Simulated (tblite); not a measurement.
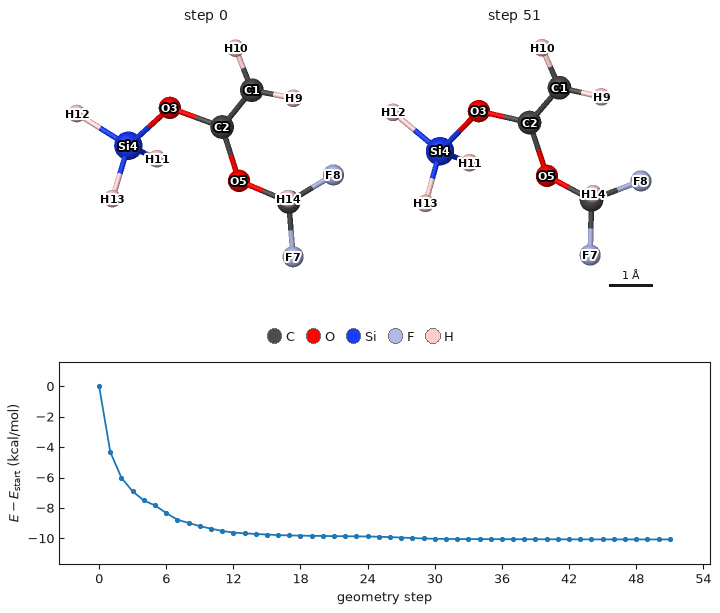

First and last geometry of a relaxation of C3H6F2O2Si, with the history of the run. A ball-and-stick model, seen from a free direction.

Method: GFN2-xTB geometry optimisation, gas phase (tblite 0.8.0). 

Read the history and describe the run.

It converged. An F atom moves most after the best rigid fit: 0.26 Å. By element the largest moves are F 0.26 Å, H 0.25 Å, C 0.16 Å, Si 0.16 Å, O 0.15 Å. Near-neighbour distances that change, for instance: C–O 1.405 → 1.318 Å, C–O 1.422 → 1.348 Å, H–Si 1.497 → 1.459 Å, H–Si 1.478 → 1.455 Å. Among the angles between lasting bonds that change: O–Si–H 109.5° → 96.8°, C–C–O 115.8° → 124.1°, O–C–O 118.7° → 110.9°. The energy falls by 10.1 kcal/mol in 51 geometry steps. Cost: 0.98 s on 1 thread of Intel(R) Xeon(R) Processor @ 2.50GHz, with other jobs on the host.
